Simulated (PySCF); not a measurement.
## NMR shielding calculation of C₃H₆ClNSi

C₃H₆ClNSi, computed with GIAO LC-wPBE/pcSseg-1 NMR shielding, non-relativistic, gas phase (PySCF 2.14.0).

The geometry comes from this level: PBE0-D3(BJ)/def2-SVP. Figures and captions count atoms from 1; the log counts them from 0 in places.

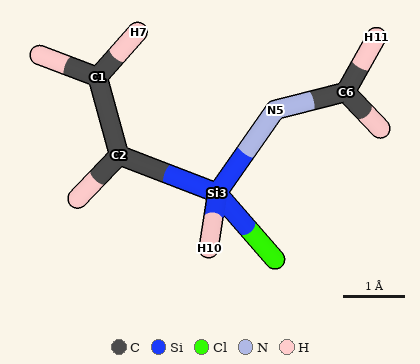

**Figure 1.** The input geometry (stick view, seen at a tilt; atoms are numbered from 1 in the order of the input). Bond lengths as drawn: Cl–Si 2.09 Å, C–C 1.34 Å, C–H 1.10 to 1.11 Å, C–N 1.26 Å, C–Si 1.85 Å, H–Si 1.49 Å and N–Si 1.74 Å.

Input file:
```
{"job": {"kind": "nmr", "xc": "LC-wPBE", "basis": "pcSseg-1", "pop": false}, "charge": 0, "multiplicity": 1}
C      0.250497    -2.012479     1.050944
C     -0.176395    -3.264565     0.849381
Si    -1.725452    -3.642187    -0.094586
Cl    -2.920834    -4.907974     1.059969
N     -2.539688    -2.140927    -0.435158
C     -3.724279    -1.834307    -0.127320
H     -0.301816    -1.152763     0.656438
H      1.164632    -1.795782     1.614705
H      0.403494    -4.100033     1.261920
H     -1.483119    -4.344205    -1.381665
H     -4.131444    -0.841791    -0.394488
H     -4.417286    -2.510548     0.415095
```

The first line tells a small driver script what to run in PySCF; the rest is the geometry in Å.

Machine: 1 CPU thread, shared host.

Launch command:
```bash
OMP_NUM_THREADS=1 python <driver script> task.json out
```

The program's output:
```
coarse grid: 11288 points
cycle   1  E = -921.8964459990  dE =  6.266e-01  |g| = 4.902e-01  |ddm| = 3.078e+00
cycle   2  E = -921.9206692453  dE = -2.422e-02  |g| = 4.671e-01  |ddm| = 7.007e-01
cycle   3  E = -921.9620645657  dE = -4.140e-02  |g| = 7.121e-02  |ddm| = 3.074e-01
cycle   4  E = -921.9632889472  dE = -1.224e-03  |g| = 3.228e-02  |ddm| = 8.787e-02
cycle   5  E = -921.9635346783  dE = -2.457e-04  |g| = 3.907e-03  |ddm| = 3.701e-02
cycle   6  E = -921.9635438066  dE = -9.128e-06  |g| = 1.172e-03  |ddm| = 1.016e-02
final grid: 100520 points
cycle   7  E = -922.0145011786  dE = -4.644e-05  |g| = 5.819e-03  |ddm| = 1.902e-02
cycle   8  E = -922.0145032150  dE = -2.036e-06  |g| = 4.234e-03  |ddm| = 6.129e-03
cycle   9  E = -922.0145063151  dE = -3.100e-06  |g| = 9.839e-04  |ddm| = 2.882e-03
cycle  10  E = -922.0145064981  dE = -1.829e-07  |g| = 2.084e-04  |ddm| = 7.225e-04
cycle  11  E = -922.0145065130  dE = -1.496e-08  |g| = 6.042e-05  |ddm| = 2.835e-04
cycle  12  E = -922.0145065148  dE = -1.733e-09  |g| = 1.420e-05  |ddm| = 1.243e-04
cycle  13  E = -922.0145065150  dE = -2.619e-10  |g| = 8.380e-06  |ddm| = 4.990e-05
```

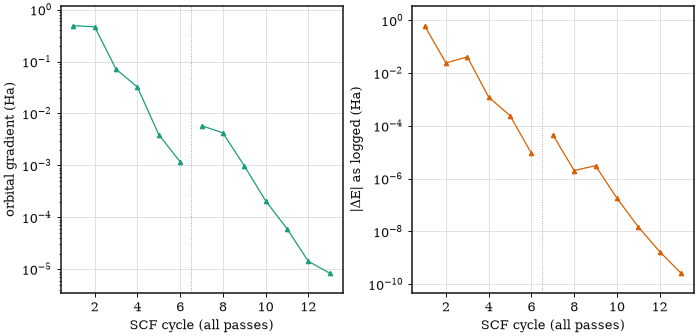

**Figure 2.** Convergence of the self-consistent field: orbital gradient and size of the energy change against the SCF cycle. The dotted line marks the change from a coarse to the final integration grid. The first 6 cycles use a coarse grid, the final grid takes over at cycle 7, and the field converges after 13 cycles in all.

```
converged SCF energy = -922.0145065150

GIAO shielding tensors (ppm)
atom      isotropic    diamagn.    paramagn.     s11        s22        s33       span
  0 C       33.678     259.573    -225.895   -104.892     32.500    173.426    278.319
  1 C       45.886     262.555    -216.669    -79.397     43.755    173.301    252.698
  2 Si     367.439     877.173    -509.735    324.032    385.297    392.987     68.954
  3 Cl     964.981    1145.020    -180.039    919.745    957.419   1017.778     98.033
  4 N     -142.854     329.016    -471.869   -526.288   -178.871    276.597    802.885
  5 C        2.689     246.948    -244.259    -99.509    -30.658    138.234    237.743
  6 H       24.730      36.092     -11.363     21.063     23.418     29.708      8.645
  7 H       24.671      31.815      -7.144     21.361     24.288     28.364      7.004
  8 H       25.001      28.145      -3.144     22.698     24.478     27.828      5.130
  9 H       25.816      25.831      -0.015     22.287     24.421     30.741      8.454
 10 H       22.686      30.318      -7.632     21.640     22.746     23.671      2.032
 11 H       22.856      24.783      -1.927     20.838     21.056     26.675      5.837
```

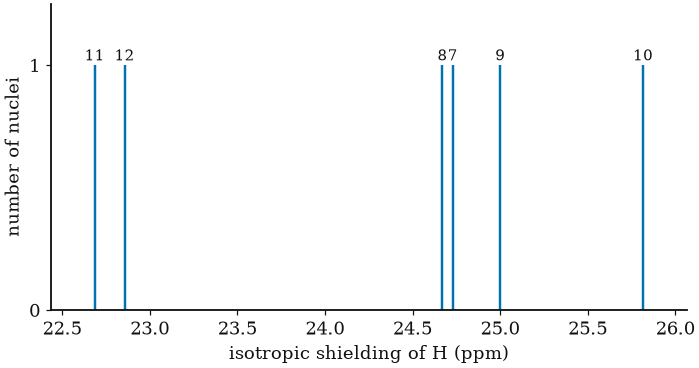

**Figure 3.** Isotropic shieldings of the hydrogen nuclei in this fixed geometry, labelled by atom number; shielding grows to the right, so chemical shift grows to the left. The least shielded is H11 (22.7 ppm), the most shielded H10 (25.8 ppm).

Summary:

```csv
quantity,value
outcome,converged
total energy,−922.014507 hartree
HOMO,−10.23 eV
LUMO,1.25 eV
dipole moment,1.44 D
"isotropic shielding, C",2.7 to 45.9 ppm
"isotropic shielding, Si",367.4 ppm
"isotropic shielding, Cl",965.0 ppm
"isotropic shielding, N",−142.9 ppm
"isotropic shielding, H",22.7 to 25.8 ppm
wall time,24 s
peak memory,0.81 GiB
```

Hardware: one thread of Arm Neoverse V1. The machine was shared with other jobs.
